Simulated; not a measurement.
```xyz
14

Si   -0.0903    0.0324    1.5883
N     0.5440   -0.5898   -0.0329
C    -0.4241   -1.3802   -0.8113
H     0.8787    0.9385    2.2259
H    -1.4963    0.4562    1.4890
H    -0.0630   -1.2715    2.3273
H     0.6321    0.4218   -0.4722
As    0.0021    2.4926   -0.4389
H     1.4398   -1.0677    0.0562
H    -1.2438   -0.7122   -1.0827
H    -0.8066   -2.2154   -0.2244
H     0.0420   -1.7538   -1.7221
H    -0.7469    2.0872   -1.7104
H     1.3320    2.5620   -1.1918
```

A transition-state structure; geometry: PBE0-D4/def2-TZVP.

Method: RKS PBE0-D4/def2-TZVPP.

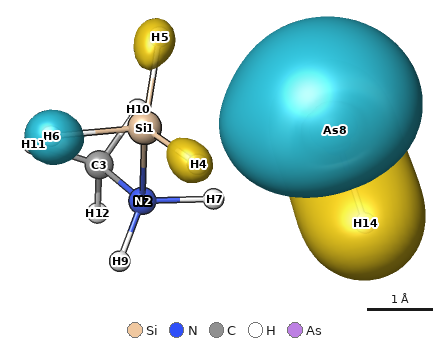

CH₈NSi···AsH₂. The HOMO−1 at ±0.1 Å⁻³ᐟ² (yellow and cyan are the two phases), seen from one side.

Question: Describe this orbital and give its energy.

Answer: Its weight (Hirshfeld) is mainly on As8 (about 65 %), H14 (about 10 %) and H13 (about 10 %); largely a lone pair of As8. Its energy is −6.75 eV.

Run time: the PBE0-D4/def2-TZVPP run behind this (14 atoms in its input) took 2.8 s of wall time on 8 threads of Arm Neoverse V1. Command: `dft run in.yaml --threads 8 --pin off --events-out ev --progress --plain --max-ram 19148MiB`. The host was shared with other jobs. The program was a development build.
